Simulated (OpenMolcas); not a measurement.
# C5H8O2 (acetylacetone (keto form)): the dipole moment, rung by rung

C5H8O2: 15 atoms, total charge 0, spin state singlet. As SMILES, `CC(=O)CC(C)=O`. The shape is that of a PBE0-D4/def2-TZVP optimisation. This is one conformer, not always the lowest.

```xyz
15

C    -1.2468    1.4050   -1.1974
C    -0.0470    0.5117   -1.1132
O     1.0383    0.8182   -1.5368
C    -0.2573   -0.8170   -0.3987
C     0.0254   -0.5799    1.0792
C     1.4483   -0.7653    1.5099
O    -0.8515   -0.2241    1.8247
H    -0.9642    2.3870   -1.5716
H    -1.9861    0.9542   -1.8666
H    -1.7190    1.4837   -0.2141
H    -1.2889   -1.1545   -0.4980
H     0.4395   -1.5428   -0.8177
H     1.5848   -0.4169    2.5317
H     2.1146   -0.2336    0.8246
H     1.7100   -1.8258    1.4440
```

Quantity: the dipole moment, in D. The values are calculated.

| level | kind | program | value (D) | CPU time |
| --- | --- | --- | --- | --- |
| HF/6-31G* (spherical functions) | Hartree–Fock | OpenMolcas | 1.77 | 16 s |
| SVWN5/6-31G* (spherical functions) | LDA | OpenMolcas | 1.41 | 52 s |
| revPBE/6-31G* (spherical functions) | GGA | OpenMolcas | 1.38 | 73 s |
| M06-L/6-31G* (spherical functions) | meta-GGA | OpenMolcas | 1.46 | 94 s |
| B3LYP/6-31G* (spherical functions) | global hybrid | OpenMolcas | 1.48 | 75 s |
| M06-2X/6-31G* (spherical functions) | hybrid meta-GGA | OpenMolcas | 1.49 | 85 s |
| PBE0/6-31G* (spherical functions) | global hybrid | OpenMolcas | 1.49 | 71 s |

The values span 1.38 to 1.77 D. Magnitudes only. Times are those of the runs behind each value, whatever else they computed, on shared processors: orders of magnitude only.

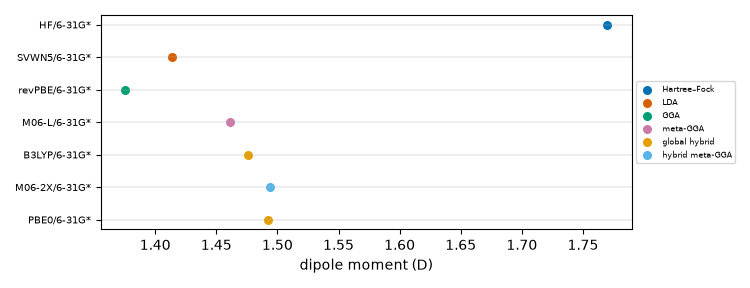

The values of the table, level by level.

Hardware used for the timed runs behind this: one thread of Intel Xeon 6975P-C (Granite Rapids). The hosts were shared with other jobs.
